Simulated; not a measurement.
System: In₂BiSb (sheet), 4 atoms in the cell.

```yaml
crystal:
  lattice:
    - [4.70338, 0.00000, 0.00000]
    - [-2.35169, 4.07324, 0.00000]
    - [0.00000, 0.00000, 32.18647]
  atoms:
    - { symbol: In, position: [0.33333, 0.66667, 0.32530] }
    - { symbol: In, position: [0.66667, 0.33333, 0.26124] }
    - { symbol: Sb, position: [0.33333, 0.66667, 0.22849] }
    - { symbol: Bi, position: [0.66667, 0.33333, 0.36223] }
```

DFT PBE, scalar-relativistic, plane waves, PAW, no spin polarisation, 12×12×1 k mesh, 420 eV cutoff, Gaussian smearing of 0.1 eV.

What Bader charges does it give?

The Bader charges are In from +0.28 to +0.38 e, Bi −0.27 e and Sb −0.39 e. Summed over the cell, In gives up most (0.7 e) and Sb takes most (0.4 e). Bi has the largest basins, 47.8 Å³ on average, and In the smallest, 28.8 Å³.

The structure is an invented one, so it need not be a known or stable phase. Spin-orbit coupling is left out, which matters for Bi.

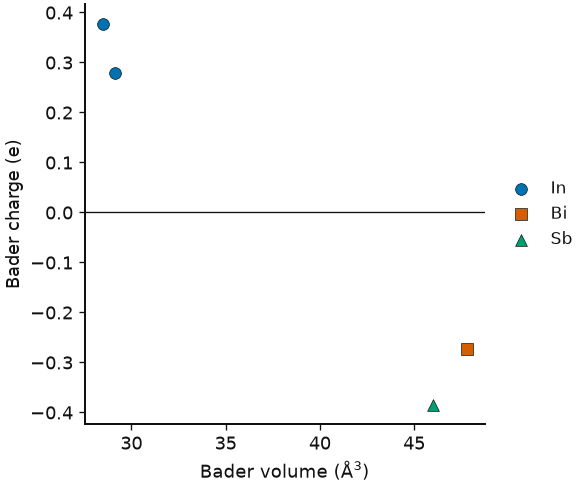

Bader charges of the atoms (positive: electrons lost), against the volumes of their basins.

Timing: the PBE single point behind this (4 atoms in its input) needed 6.5 min of wall time on one thread of Arm Neoverse N1, with a peak memory of 1 GiB. Command: `dft run input.yaml --threads 1 --pin off --max-ram 2560MiB --backend cpu --events-out ev --progress --plain --runs-dir out`. The host was shared with other jobs. The program was a development build.
